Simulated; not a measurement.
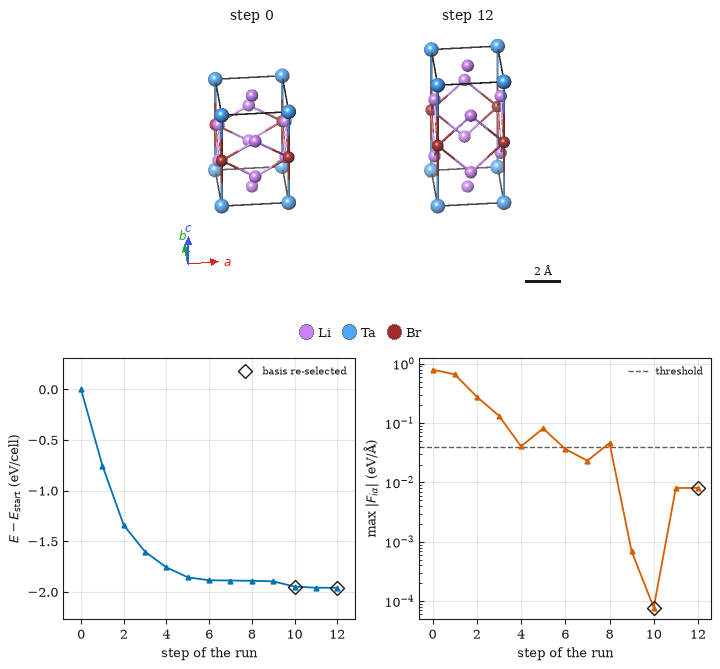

First and last geometry of a relaxation of solid Li5TaBr (a generated structure, set up in P4/mmm) (coarse preliminary run), with the history of the run. A ball-and-stick model of the cell of the calculation, seen from a free direction.

The calculation used an electronic-structure code, DFT PBE, scalar-relativistic, plane waves, PAW.

Input file:
```yaml
crystal:
  lattice:
    - [3.95436232, 0.0, 0.0]
    - [0.0, 3.95436232, 0.0]
    - [0.0, 0.0, 6.32951957]
  atoms:
    - { symbol: Li, position: [0.0, 0.5, 0.30543381] }
    - { symbol: Li, position: [0.0, 0.5, 0.69456619] }
    - { symbol: Li, position: [0.5, 0.0, 0.30543381] }
    - { symbol: Li, position: [0.5, 0.0, 0.69456619] }
    - { symbol: Li, position: [0.5, 0.5, 0.0] }
    - { symbol: Ta, position: [0.0, 0.0, 0.0], spin: 1.0 }
    - { symbol: Br, position: [0.0, 0.0, 0.5] }
basis:
  ecutwfc: 420
kpoints:
  mp_grid: { grid: [4, 4, 4] }
hamiltonian:
  xc: pbe
scf:
  occupations: { method: gaussian, width: 0.1 }
  lower_state_search: "off"
output:
  forces: true
  stress: true
  eigenvalues: true
  populations: true
magnetization:
  spin_polarized: true
relax:
  adjacent_minimum: "off"
  f_tol: 0.04
  max_steps: 70
  cell: { stress_tol: 0.4 }
```

Command:
```bash
dft run input.yaml --threads 1 --pin off --max-ram 2048MiB --backend cpu --events-out ev --progress --plain --runs-dir out
```

> Read the history and describe the run.

It converged. The largest moves relative to the cell, 0.33 Å, are those of Li1, Li2, Li3 and Li4. Li2 goes along +c. Ta and Br stay in place. The drawn cell changes as follows: a = b 3.954 → 3.914 Å (−1.0 %), c 6.330 → 8.425 Å (+33.1 %); the volume changes by +30.4 %. Among the contacts that change: Li1–Li2 2.463 → 3.947 Å, Ta6–Br7 3.165 → 4.212 Å, Li1–Br7 2.329 → 2.779 Å, Li1–Ta6 2.765 → 2.973 Å. Bond angles that change, for instance: Br7–Li1–Br7 116.2° → 89.5°. The space group stays P4/mmm (No. 123). The energy falls by 1.957 eV per cell of the calculation in 10 accepted moves (12 points after the start). The largest force component goes from 0.8 to 0.0081 eV/Å. Pressure: 12.72 GPa at the start and 0.24 GPa at the end. The SCF was repeated twice at an unchanged geometry on a basis and grid sized afresh for the cell, which shifted the energy by 52.4 meV per cell of the calculation at most.

Limits of the set-up: the k-point mesh may be coarse for a cell with partly filled bands.

Run time: the PBE cell relaxation behind this (7 atoms in its input) needed 1.7 min (wall time) on one thread of Arm Neoverse V2, with a peak memory of 0.45 GiB. The host was shared, so the time is rough. The program was a development build.
